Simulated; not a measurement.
# Br: geometry relaxation (part 1 of 3)

The run: geometry relaxation of Br (P6₃/mmc, 2 atoms in the cell). Method and program: DFT, PBEsol, PAW with the program's default frozen-core files, scalar-relativistic, no spin polarisation.

Its volume is 0.52 times that of the source entry. It belongs to a series of runs on one base structure; here: shape and atoms relaxed at 0.52 of the volume.

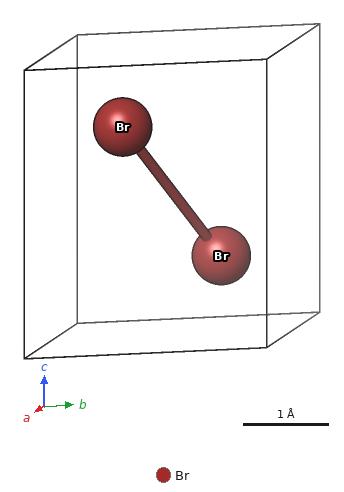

Figure 1. The starting structure (ball-and-stick view of the cell of the calculation, seen slightly off an axis). An atom can appear more than once, as a periodic image.

### The input
```yaml
crystal:
  lattice:
    - [3.00898184, 0.0, 0.0]
    - [-1.50449092, 2.6058547129, 0.0]
    - [0.0, 0.0, 3.4402634471]
  atoms:
    - { symbol: Br, position: [0.3333333333, 0.6666666667, 0.25] }
    - { symbol: Br, position: [0.6666666667, 0.3333333333, 0.75] }
kpoints:
  mp_grid: { grid: [14, 14, 8] }
scf:
  occupations: { method: fermi_dirac, width: 0.1 }
hamiltonian:
  xc: pbesol
  pseudopotentials: { kind: paw }
output:
  forces: true
  stress: true
  write_density: true
  write_potential: true
  elf: true
  volumetric_format: npy
relax:
  f_tol: 0.005
  max_steps: 30
  cell: { stress_tol: 0.49, fix: [volume] }
```

Run as:
```bash
dft run input.yaml --threads 1 --pin off --max-ram 2048MiB --backend cpu --events-out ev --progress --plain --runs-dir out
```

### What the program printed
```
Engine: dft, aarch64-unknown-linux-gnu
Pseudopotentials: kind: paw
Pseudopotential: Br, paw, valence charge 7, recommended cutoff 420 eV (normal), Br.paw
Functional definition: PBEsol
  exchange = pbesol_x
  correlation = pbesol_c
Crystal: 2 atoms, lattice volume = 26.975 Å³
Basis set: ecut = 420 eV, 527 PW (Γ), exchange–correlation on 48×48×48 points (8 copies of the dense FFT grid, shifted against one another)
Bands: 11, of which v1, the nominal top of the filled ones, is band 7 counted from 1 (6 counted from 0)
Symmetry: 24 space group operations
Space group: P63/mmc (ITA 194), of the structure as read, at distance tolerance 3.0e-5 Å
k-points: 120 of 1568
Non-local potential: Br, projectors of the file, l = 0: 2, l = 1: 2, l = 2: 2
PAW form: soft (Blöchl's): semilocal exchange-correlation on the pseudo side does not see the compensation charge
PAW frozen core: Br, regenerated for the run's functional, and the local potential with it (the file was generated under x = pbe(κ = 0.804, μ = 0.2195149727645171), c = pbe(β = 0.06672455060314922))
PAW one-centre angular grid: Br, 110 points (default); XC on 64 Gauss nodes
Initial density: superposition of atomic densities (neutral atoms: chi_scale 0, normalization atom), corrected by the library's trained network
Initial wavefunctions: pseudopotential atomic-orbital guess
Functional: x = pbesol(κ = 0.804, μ = 0.12345679012345678), c = pbesol(β = 0.046)
SCF iter   1: F=—  HF=-5466.972877 eV  |F-HF|=—  |Δ(HF+E_count)|=         —  Δρ=7.57e-3  dr2=9.13e-3  ethr=1.77e-3  ⟨swp⟩=6.7  Hψ=9620  notcnv=0
preconditioner: auto → none  [metal: Δε(μ)=0.036 eV  Ē_g=15.564 eV  σ=0.100 eV  W_gap=0.09  n_scr=8 (ndim 8)  ℏωp=26.8 eV  f_vac=0.000  D(μ)=0.93/eV (n_scr^D=8)  sad-step TF]
SCF iter   2: F=—  HF=-5466.973284 eV  |F-HF|=—  |Δ(HF+E_count)|=   4.07e-4  Δρ=4.59e-3  dr2=3.53e-3  ethr=6.52e-5  ⟨swp⟩=2.0  Hψ=2732  notcnv=0
SCF iter   3: F=—  HF=-5466.973423 eV  |F-HF|=—  |Δ(HF+E_count)|=   1.39e-4  Δρ=2.44e-4  dr2=5.04e-6  ethr=2.52e-5  ⟨swp⟩=2.5  Hψ=2233  notcnv=0
SCF iter   4: F=—  HF=-5466.973418 eV  |F-HF|=—  |Δ(HF+E_count)|=   5.27e-6  Δρ=4.30e-5  dr2=4.43e-7  ethr=3.60e-8  ⟨swp⟩=3.0  Hψ=2596  notcnv=0
iter 5 did not close the SCF: its close was put off for the readings that it lacked (scf_convergence_deferred on its scf_iter line)
SCF iter   5: F=-5466.973418 eV  HF=-5466.973418 eV  |F-HF|=1.10e-9  |Δ(HF+E_count)|=   1.77e-7  Δρ=5.16e-6  dr2=1.91e-9  ethr=3.16e-9  ⟨swp⟩=2.0  Hψ=2183  notcnv=0
SCF iter   6: F=-5466.973418 eV  HF=-5466.973418 eV  |F-HF|=1.06e-10  |Δ(HF+E_count)|=  9.26e-10  Δρ=8.70e-7  dr2=1.76e-10  ethr=1.37e-11  ⟨swp⟩=6.3  Hψ=8848  notcnv=0
SCF 1 converged in 6 iterations: F = -5466.973418 eV  dr2 = 1.76e-10
  greatest PAW one-centre occupation: 0.940 electrons in one spin orbital (limit 2), on the Br atom at site 1 (counted from 0), in its partial waves of l = 0
relax step   1: F+E_penalty+E_count = -5466.97341755 eV  Δ(F+E_penalty+E_count) = +0.000e0 eV  max|allowed force component| = 2.776e-16 eV/Å  Δτ_max = 0.0000 Å  P = +120.921 GPa  Ω = 26.975 Å³  fix = [volume]  reactions: volume +120.921 GPa  (6 SCF iters, accepted)
Basis set: ecut = 420 eV, 529 PW (Γ), exchange–correlation on 48×48×48 points (8 copies of the dense FFT grid, shifted against one another)
Initial density: handed on by an earlier stage of this run
Initial wavefunctions: those handed on with the density
iter 1 solved again at ethr=1.93e-5 eV; its pass at ethr=3.10e-3 eV (dr2=2.70e-3 eV) is discarded
SCF iter   1: F=—  HF=-5467.447387 eV  |F-HF|=—  |Δ(HF+E_count)|=         —  Δρ=3.93e-3  dr2=3.04e-3  ethr=1.93e-5  ⟨swp⟩=3.2  Hψ=12454  notcnv=0
preconditioner: auto → none  [metal: Δε(μ)=0.045 eV  Ē_g=15.530 eV  σ=0.100 eV  W_gap=0.11  n_scr=2 (ndim 8)  ℏωp=26.8 eV  f_vac=0.000  D(μ)=1.09/eV (n_scr^D=8)]
SCF iter   2: F=—  HF=-5467.446375 eV  |F-HF|=—  |Δ(HF+E_count)|=   1.01e-3  Δρ=1.60e-3  dr2=5.07e-4  ethr=1.93e-5  ⟨swp⟩=1.4  Hψ=1542  notcnv=0
SCF iter   3: F=—  HF=-5467.446210 eV  |F-HF|=—  |Δ(HF+E_count)|=   1.64e-4  Δρ=1.20e-4  dr2=1.75e-6  ethr=3.62e-6  ⟨swp⟩=2.3  Hψ=2186  notcnv=0
SCF iter   4: F=—  HF=-5467.446222 eV  |F-HF|=—  |Δ(HF+E_count)|=   1.21e-5  Δρ=2.24e-5  dr2=1.06e-7  ethr=1.25e-8  ⟨swp⟩=3.5  Hψ=2722  notcnv=0
iter 5 did not close the SCF: its close was put off for the readings that it lacked (scf_convergence_deferred on its scf_iter line)
SCF iter   5: F=-5467.446222 eV  HF=-5467.446222 eV  |F-HF|=6.64e-11  |Δ(HF+E_count)|=   2.77e-8  Δρ=1.52e-6  dr2=2.73e-10  ethr=7.54e-10  ⟨swp⟩=2.5  Hψ=2271  notcnv=0
SCF iter   6: F=-5467.446222 eV  HF=-5467.446222 eV  |F-HF|=0.00e0  |Δ(HF+E_count)|=  1.18e-10  Δρ=3.71e-7  dr2=1.24e-11  ethr=1.95e-12  ⟨swp⟩=5.8  Hψ=8299  notcnv=0
SCF 2 converged in 6 iterations: F = -5467.446222 eV  dr2 = 1.24e-11
  greatest PAW one-centre occupation: 0.939 electrons in one spin orbital (limit 2), on the Br atom at site 1 (counted from 0), in its partial waves of l = 0
relax step   2: F+E_penalty+E_count = -5467.44622246 eV  Δ(F+E_penalty+E_count) = -4.728e-1 eV  max|allowed force component| = 3.793e-16 eV/Å  Δτ_max = 0.0000 Å  P = +114.168 GPa  Ω = 26.975 Å³  energy of the carried Pulay correction = -7.248e-5 eV  fix = [volume]  reactions: volume +114.168 GPa  (6 SCF iters, dr2 threshold 2.00e-7 eV, accepted)
iter 1 solved again at ethr=2.07e-5 eV; its pass at ethr=3.10e-3 eV (dr2=2.89e-3 eV) is discarded
SCF iter   1: F=—  HF=-5467.818047 eV  |F-HF|=—  |Δ(HF+E_count)|=         —  Δρ=3.61e-3  dr2=2.86e-3  ethr=2.07e-5  ⟨swp⟩=3.3  Hψ=12434  notcnv=0
preconditioner: auto → none  [metal: Δε(μ)=0.036 eV  Ē_g=15.490 eV  σ=0.100 eV  W_gap=0.09  n_scr=2 (ndim 8)  ℏωp=26.8 eV  f_vac=0.000  D(μ)=1.09/eV (n_scr^D=8)]
SCF iter   2: F=—  HF=-5467.817070 eV  |F-HF|=—  |Δ(HF+E_count)|=   9.77e-4  Δρ=1.43e-3  dr2=4.27e-4  ethr=2.04e-5  ⟨swp⟩=2.0  Hψ=2093  notcnv=0
SCF iter   3: F=—  HF=-5467.816930 eV  |F-HF|=—  |Δ(HF+E_count)|=   1.39e-4  Δρ=1.40e-4  dr2=2.22e-6  ethr=3.05e-6  ⟨swp⟩=2.1  Hψ=2180  notcnv=0
SCF iter   4: F=—  HF=-5467.816944 eV  |F-HF|=—  |Δ(HF+E_count)|=   1.37e-5  Δρ=1.21e-5  dr2=2.05e-8  ethr=1.59e-8  ⟨swp⟩=2.9  Hψ=2236  notcnv=0
iter 5 did not close the SCF: its close was put off for the readings that it lacked (scf_convergence_deferred on its scf_iter line)
SCF iter   5: F=-5467.816944 eV  HF=-5467.816944 eV  |F-HF|=8.64e-11  |Δ(HF+E_count)|=   1.02e-8  Δρ=2.14e-6  dr2=4.03e-10  ethr=1.46e-10  ⟨swp⟩=2.7  Hψ=2486  notcnv=0
SCF iter   6: F=-5467.816944 eV  HF=-5467.816944 eV  |F-HF|=5.46e-12  |Δ(HF+E_count)|=  1.73e-11  Δρ=2.39e-7  dr2=1.02e-11  ethr=2.88e-12  ⟨swp⟩=5.9  Hψ=7913  notcnv=0
SCF 3 converged in 6 iterations: F = -5467.816944 eV  dr2 = 1.02e-11
relax step   3: F+E_penalty+E_count = -5467.81694423 eV  Δ(F+E_penalty+E_count) = -3.707e-1 eV  max|allowed force component| = 4.256e-16 eV/Å  Δτ_max = 0.0000 Å  P = +107.186 GPa  Ω = 26.975 Å³  energy of the carried Pulay correction = -1.469e-4 eV  fix = [volume]  reactions: volume +107.186 GPa  (6 SCF iters, dr2 threshold 2.00e-7 eV, accepted)
Basis set: ecut = 420 eV, 553 PW (Γ), exchange–correlation on 48×48×48 points (8 copies of the dense FFT grid, shifted against one another)
iter 1 solved again at ethr=2.66e-5 eV; its pass at ethr=3.10e-3 eV (dr2=3.72e-3 eV) is discarded
SCF iter   1: F=—  HF=-5468.051461 eV  |F-HF|=—  |Δ(HF+E_count)|=         —  Δρ=4.38e-3  dr2=3.34e-3  ethr=2.66e-5  ⟨swp⟩=3.4  Hψ=12182  notcnv=0
preconditioner: auto → none  [metal: Δε(μ)=0.008 eV  Ē_g=15.466 eV  σ=0.100 eV  W_gap=0.02  n_scr=2 (ndim 8)  ℏωp=26.8 eV  f_vac=0.000  D(μ)=0.92/eV (n_scr^D=2)]
SCF iter   2: F=—  HF=-5468.050427 eV  |F-HF|=—  |Δ(HF+E_count)|=   1.03e-3  Δρ=1.74e-3  dr2=4.68e-4  ethr=2.38e-5  ⟨swp⟩=2.0  Hψ=2093  notcnv=0
SCF iter   3: F=—  HF=-5468.050307 eV  |F-HF|=—  |Δ(HF+E_count)|=   1.20e-4  Δρ=1.93e-4  dr2=3.91e-6  ethr=3.34e-6  ⟨swp⟩=2.0  Hψ=2167  notcnv=0
SCF iter   4: F=—  HF=-5468.050298 eV  |F-HF|=—  |Δ(HF+E_count)|=   8.66e-6  Δρ=8.31e-6  dr2=1.22e-8  ethr=2.79e-8  ⟨swp⟩=2.5  Hψ=2056  notcnv=0
iter 5 did not close the SCF: its close was put off for the readings that it lacked (scf_convergence_deferred on its scf_iter line)
SCF iter   5: F=-5468.050299 eV  HF=-5468.050299 eV  |F-HF|=3.91e-11  |Δ(HF+E_count)|=   1.62e-8  Δρ=2.17e-6  dr2=4.02e-10  ethr=8.71e-11  ⟨swp⟩=3.1  Hψ=2754  notcnv=0
SCF iter   6: F=-5468.050299 eV  HF=-5468.050299 eV  |F-HF|=2.73e-12  |Δ(HF+E_count)|=  8.55e-11  Δρ=1.27e-7  dr2=2.99e-12  ethr=2.87e-12  ⟨swp⟩=6.3  Hψ=7633  notcnv=0
SCF 4 converged in 6 iterations: F = -5468.050299 eV  dr2 = 2.99e-12
relax step   4: F+E_penalty+E_count = -5468.05029851 eV  Δ(F+E_penalty+E_count) = -2.334e-1 eV  max|allowed force component| = 3.978e-16 eV/Å  Δτ_max = 0.0000 Å  P = +100.991 GPa  Ω = 26.975 Å³  energy of the carried Pulay correction = -2.230e-4 eV  fix = [volume]  reactions: volume +100.991 GPa  (6 SCF iters, dr2 threshold 2.00e-7 eV, accepted)
Basis set: ecut = 420 eV, 523 PW (Γ), exchange–correlation on 48×48×48 points (8 copies of the dense FFT grid, shifted against one another)
iter 1 solved again at ethr=3.30e-5 eV; its pass at ethr=3.10e-3 eV (dr2=4.62e-3 eV) is discarded
SCF iter   1: F=—  HF=-5468.132855 eV  |F-HF|=—  |Δ(HF+E_count)|=         —  Δρ=5.45e-3  dr2=3.92e-3  ethr=3.30e-5  ⟨swp⟩=3.2  Hψ=12063  notcnv=0
preconditioner: auto → none  [metal: Δε(μ)=0.020 eV  Ē_g=15.438 eV  σ=0.100 eV  W_gap=0.05  n_scr=2 (ndim 8)  ℏωp=26.8 eV  f_vac=0.000  D(μ)=1.16/eV (n_scr^D=8)]
SCF iter   2: F=—  HF=-5468.131850 eV  |F-HF|=—  |Δ(HF+E_count)|=   1.00e-3  Δρ=2.22e-3  dr2=5.66e-4  ethr=2.80e-5  ⟨swp⟩=1.4  Hψ=1581  notcnv=0
SCF iter   3: F=—  HF=-5468.131777 eV  |F-HF|=—  |Δ(HF+E_count)|=   7.32e-5  Δρ=2.37e-4  dr2=7.15e-6  ethr=4.04e-6  ⟨swp⟩=2.2  Hψ=2168  notcnv=0
SCF iter   4: F=—  HF=-5468.131791 eV  |F-HF|=—  |Δ(HF+E_count)|=   1.36e-5  Δρ=5.16e-5  dr2=5.36e-7  ethr=5.10e-8  ⟨swp⟩=3.1  Hψ=2531  notcnv=0
iter 5 did not close the SCF: its close was put off for the readings that it lacked (scf_convergence_deferred on its scf_iter line)
SCF iter   5: F=-5468.131790 eV  HF=-5468.131790 eV  |F-HF|=3.22e-9  |Δ(HF+E_count)|=   2.39e-7  Δρ=4.93e-6  dr2=4.99e-9  ethr=3.83e-9  ⟨swp⟩=2.3  Hψ=2195  notcnv=0
SCF iter   6: F=-5468.131790 eV  HF=-5468.131790 eV  |F-HF|=1.64e-11  |Δ(HF+E_count)|=   2.65e-9  Δρ=4.67e-7  dr2=4.16e-11  ethr=3.57e-11  ⟨swp⟩=6.8  Hψ=8656  notcnv=0
SCF 5 converged in 6 iterations: F = -5468.131790 eV  dr2 = 4.16e-11
relax step   5: F+E_penalty+E_count = -5468.13179046 eV  Δ(F+E_penalty+E_count) = -8.149e-2 eV  max|allowed force component| = 2.776e-16 eV/Å  Δτ_max = 0.0000 Å  P = +96.680 GPa  Ω = 26.975 Å³  energy of the carried Pulay correction = -3.042e-4 eV  fix = [volume]  reactions: volume +96.680 GPa  (6 SCF iters, dr2 threshold 2.00e-7 eV, accepted)
Basis set: ecut = 420 eV, 535 PW (Γ), exchange–correlation on 48×48×48 points (8 copies of the dense FFT grid, shifted against one another)
iter 1 solved again at ethr=1.76e-6 eV; its pass at ethr=3.10e-3 eV (dr2=2.47e-4 eV) is discarded
SCF iter   1: F=—  HF=-5468.135081 eV  |F-HF|=—  |Δ(HF+E_count)|=         —  Δρ=1.37e-3  dr2=2.27e-4  ethr=1.76e-6  ⟨swp⟩=2.5  Hψ=10807  notcnv=0
preconditioner: auto → none  [metal: Δε(μ)=0.004 eV  Ē_g=15.439 eV  σ=0.100 eV  W_gap=0.01  n_scr=2 (ndim 8)  ℏωp=26.8 eV  f_vac=0.000  D(μ)=1.21/eV (n_scr^D=8)]
SCF iter   2: F=—  HF=-5468.135025 eV  |F-HF|=—  |Δ(HF+E_count)|=   5.57e-5  Δρ=5.43e-4  dr2=3.12e-5  ethr=1.62e-6  ⟨swp⟩=1.4  Hψ=1573  notcnv=0
SCF iter   3: F=—  HF=-5468.135047 eV  |F-HF|=—  |Δ(HF+E_count)|=   2.25e-5  Δρ=5.65e-5  dr2=4.75e-7  ethr=2.23e-7  ⟨swp⟩=2.5  Hψ=2140  notcnv=0
iter 4 did not close the SCF: its close was put off for the readings that it lacked (scf_convergence_deferred on its scf_iter line)
SCF iter   4: F=-5468.135047 eV  HF=-5468.135047 eV  |F-HF|=3.57e-8  |Δ(HF+E_count)|=   4.22e-8  Δρ=1.61e-5  dr2=5.52e-8  ethr=3.39e-9  ⟨swp⟩=2.7  Hψ=2407  notcnv=0
iter 5 did not close the SCF: its close was put off for the readings that it lacked (scf_convergence_deferred on its scf_iter line)
SCF iter   5: F=-5468.135047 eV  HF=-5468.135047 eV  |F-HF|=1.28e-9  |Δ(HF+E_count)|=   2.38e-8  Δρ=3.09e-6  dr2=2.02e-9  ethr=3.94e-10  ⟨swp⟩=2.4  Hψ=2253  notcnv=0
SCF iter   6: F=-5468.135047 eV  HF=-5468.135047 eV  |F-HF|=6.37e-12  |Δ(HF+E_count)|=  9.60e-10  Δρ=2.01e-7  dr2=8.20e-12  ethr=1.44e-11  ⟨swp⟩=6.6  Hψ=8278  notcnv=0
SCF 6 converged in 6 iterations: F = -5468.135047 eV  dr2 = 8.20e-12
relax step   6: F+E_penalty+E_count = -5468.13504732 eV  Δ(F+E_penalty+E_count) = -3.257e-3 eV  max|allowed force component| = 3.076e-16 eV/Å  Δτ_max = 0.0000 Å  P = +96.021 GPa  Ω = 26.975 Å³  energy of the carried Pulay correction = -3.205e-4 eV  fix = [volume]  reactions: volume +96.021 GPa  (6 SCF iters, dr2 threshold 2.00e-7 eV, accepted)
Basis set: ecut = 420 eV, 537 PW (Γ), exchange–correlation on 48×48×48 points (8 copies of the dense FFT grid, shifted against one another)
iter 1 solved again at ethr=1.11e-6 eV; its pass at ethr=3.10e-3 eV (dr2=1.56e-4 eV) is discarded
```

The run behind this (2 atoms in its input) needed 33 s of wall time on one thread of Arm Neoverse V1, with a peak memory of 0.32 GiB. The host was shared with other jobs. The program was a development build.
